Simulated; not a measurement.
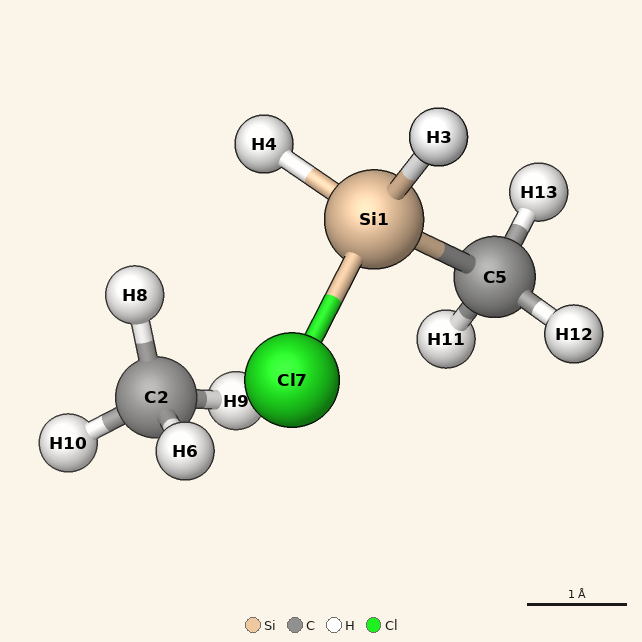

Computed geometry: PBE0-D4/def2-TZVP optimisation. No frequency run is at hand to confirm it as a minimum.

Estimate the angles H3–Si1–C5, H3–Si1–Cl7, H4–Si1–C5, H4–Si1–Cl7, C5–Si1–Cl7, Si1–C5–H11, Si1–C5–H12, Si1–C5–H13.

```tsv
angle	degrees
H3–Si1–C5	111.6
H3–Si1–Cl7	107.0
H4–Si1–C5	111.7
H4–Si1–Cl7	107.3
C5–Si1–Cl7	109.7
Si1–C5–H11	110.7
Si1–C5–H12	110.7
Si1–C5–H13	110.0
```

The PBE0-D4/def2-TZVP run behind this (13 atoms in its input) took 75 s of wall time on 8 threads of Arm Neoverse V2. The host was shared, so the time is rough. The program was a development build.
